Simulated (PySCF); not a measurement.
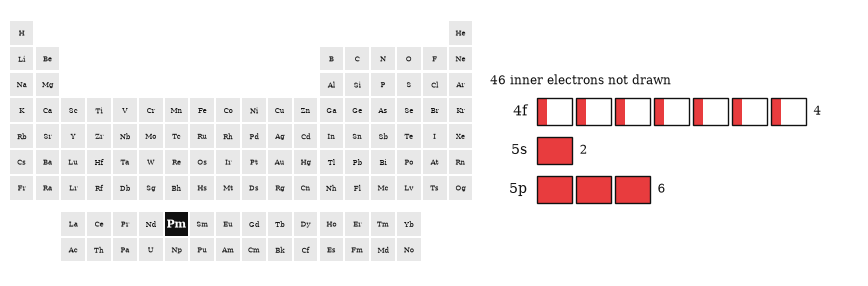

Figure 1. Left, the place of promethium in the periodic table; right, the outer shells of the nominal configuration: a box for each of the 2l + 1 orbitals, shaded by the share of the shell that is filled, with the electron count at the right.

Atomic calculation, with input and output: Pm³⁺

Pm³⁺, configuration 1s2 2s2 2p6 3s2 3p6 3d10 4s2 4p6 4d10 4f4 5s2 5p6, multiplicity 5. Computed at this level: unrestricted r2SCAN, x2c-TZVPPall, spin-free X2C-1e, Gaussian nucleus (PySCF).

### Input file
```python
from pyscf import gto, scf, dft, mp, cc
import basis_set_exchange as bse
mol = gto.M(atom="Pm 0 0 0", charge=3, spin=4, symmetry="D2h",
            basis=gto.basis.parse(bse.get_basis("x2c-TZVPPall", elements=["Pm"], fmt="nwchem")),
            nucmod="G")
mf = dft.UKS(mol, xc="R2SCAN").sfx2c1e()
mf.irrep_nelec = {'Ag': (9, 9), 'B1g': (2, 2), 'B2g': (2, 2), 'B3g': (2, 2), 'Au': (1, 0), 'B1u': (6, 4), 'B2u': (5, 4), 'B3u': (4, 4)}
mf.kernel()
```

The script is an equivalent of what the driver set up; the driver started from orbitals of its own, so the log can be shorter than this script's would be, and it computed the properties (radii, ⟨L²⟩, response) afterwards. It held the occupations shell by shell, which the script's counts by irreducible representation don't always enforce.

Hardware: 1 CPU thread, shared host.

### Log (extracts)
```
damping factor = 0
level_shift factor = 0
DIIS = <class 'pyscf.scf.diis.CDIIS'>
diis_start_cycle = 1
diis_space = 10
diis_damp = 0
SCF conv_tol = 1e-09
SCF conv_tol_grad = None
number electrons alpha = 31  beta = 27
XC functionals = R2SCAN
    J. W. Furness, A. D. Kaplan, J. Ning, J. P. Perdew, and J. Sun.,  J. Phys. Chem. Lett. 11, 8208-8215 (2020)
    J. W. Furness, A. D. Kaplan, J. Ning, J. P. Perdew, and J. Sun.,  J. Phys. Chem. Lett. 11, 9248-9248 (2020)
    J. W. Furness, A. D. Kaplan, J. Ning, J. P. Perdew, and J. Sun.,  J. Phys. Chem. Lett. 11, 8208-8215 (2020)
    J. W. Furness, A. D. Kaplan, J. Ning, J. P. Perdew, and J. Sun.,  J. Phys. Chem. Lett. 11, 9248-9248 (2020)
cycle= 1 E= -10018.470098804  delta_E= -0.0155  |g|= 0.0809  |ddm|= 0.199
cycle= 2 E= -10018.4700663203  delta_E= 3.25e-05  |g|= 0.0798  |ddm|= 0.0943
cycle= 3 E= -10018.4707203286  delta_E= -0.000654  |g|= 0.00273  |ddm|= 0.0448
cycle= 4 E= -10018.470721237  delta_E= -9.08e-07  |g|= 0.000211  |ddm|= 0.00184
cycle= 5 E= -10018.4707212472  delta_E= -1.02e-08  |g|= 3.02e-05  |ddm|= 0.000307
cycle= 6 E= -10018.4707212474  delta_E= -2.15e-10  |g|= 2.57e-06  |ddm|= 3.79e-05
converged SCF energy = -10018.4707212474  <S^2> = 6.0028601  2S+1 = 5.0011439
```

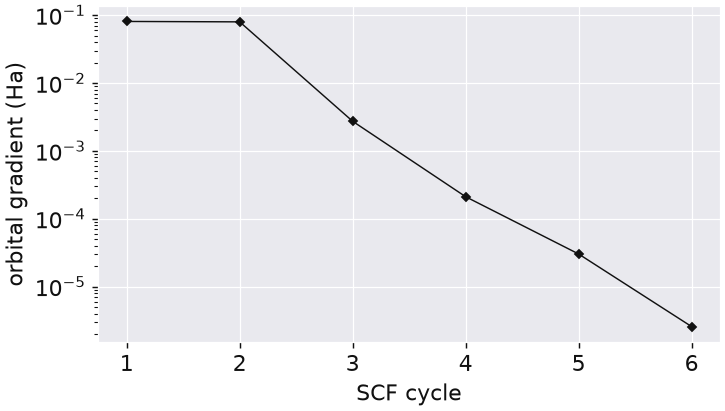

Figure 2. Convergence: orbital gradient against the SCF cycle. The residual falls almost steadily, with no more than small rises or pauses. It goes from 0.081 to 2.6×10⁻⁶ in 6 steps.

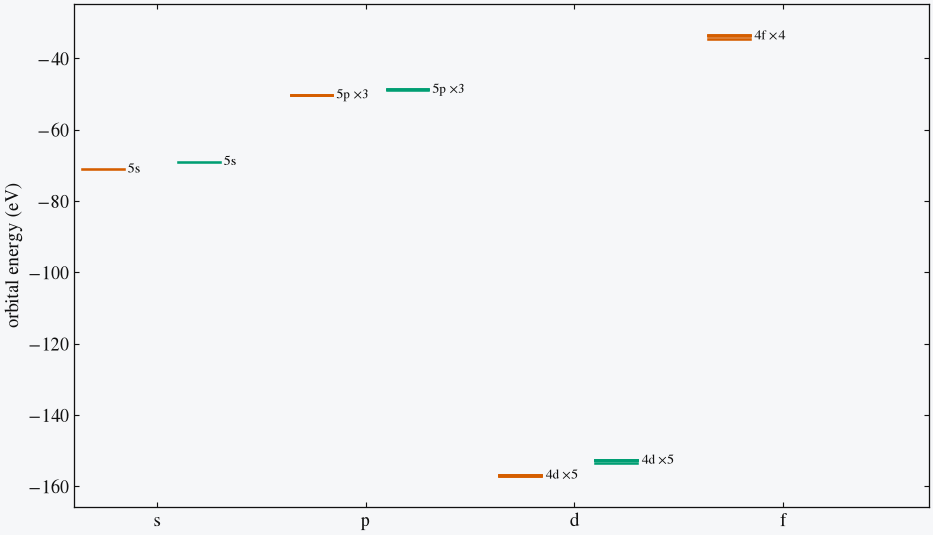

Figure 3. Orbital energies of the mean field, from the top down to −157.2 eV, by angular momentum, α spin at the left of each column and β at the right; ×n counts the orbitals under one label. The highest filled orbital is 4f α at −33.3 eV, the lowest empty one f α at −31.2 eV.

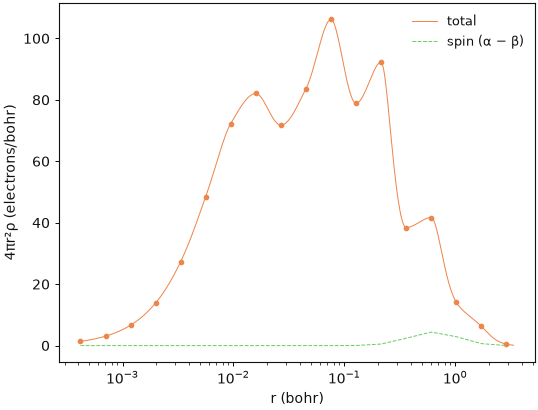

Figure 4. Spherically averaged radial density 4πr²ρ of the mean field and its spin part; markers are the stored points, which are sparse, and the line is a monotone interpolation between them. The largest stored value is 106 electrons/bohr at r = 0.076 bohr. Root-mean-square radii of the shells: 4s 0.629, 4p 0.668, 4d 0.739, 4f 1.04, 5s 1.50, 5p 1.71 bohr.

### Summary

- outcome: converged
- total energy: −10018.4707 hartree
- ⟨S²⟩: 6.003
- ⟨L²⟩: 34.01
- SCF iterations: 6
- CPU time: 12 s (integrals apart)

### Notes

Radii and densities are those of the two-component orbitals, without the picture-change correction, so the innermost s shells come out slightly too small (about 1 % for 1s near Z = 40, more for heavier atoms). ⟨L²⟩ departs from that of the intended term, so the determinant mixes terms.
